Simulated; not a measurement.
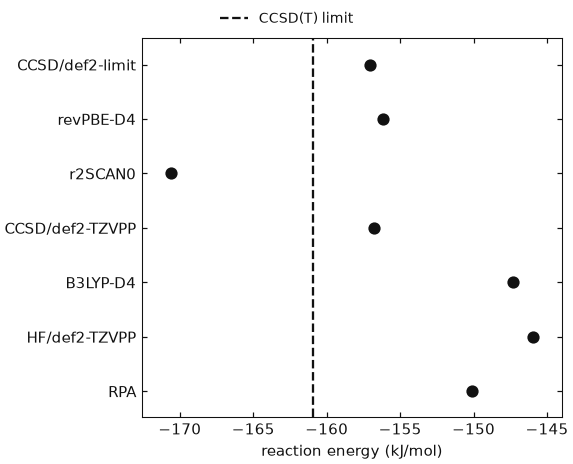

Electronic reaction energy of CH₃AlF₂O (O[C](F)(F)[AlH2]) + AlSiH₅S ([SiH3][AlH][SH]) → Al₂SiH₆S ([AlH2][S][AlH][SiH3]) + CH₂F₂O (OC(F)F) (SMILES in brackets) at several levels (functionals in def2-TZVPP unless a basis is named), isolated molecules at PBE0-D4 triple-zeta geometries, minima by their frequencies, no zero-point or thermal terms. The line is frozen-core CCSD(T) at the basis limit (MP2 extrapolated from triple and quadruple zeta, plus CCSD(T) less MP2 in a smaller set). RPA holds a correlation term that converges slowly with the basis, so part of the distance to the limit is basis error. No dispersion term is added to r2SCAN0. The distance of CCSD/def2-TZVPP to the limit includes basis error.

> What range do the values span, the line included?

From −170.6 kJ/mol (r2SCAN0) to −145.9 kJ/mol (HF/def2-TZVPP).

> Give the values.

```csv
level,kJ/mol,less CCSD(T) limit
CCSD/def2-limit,−157.1,3.9
revPBE-D4,−156.2,4.7
r2SCAN0,−170.6,−9.7
CCSD/def2-TZVPP,−156.8,4.1
B3LYP-D4,−147.3,13.6
HF/def2-TZVPP,−145.9,15.0
RPA,−150.1,10.9
CCSD(T) limit,−160.9,0.0
```

Note: one conformer of each flexible molecule.
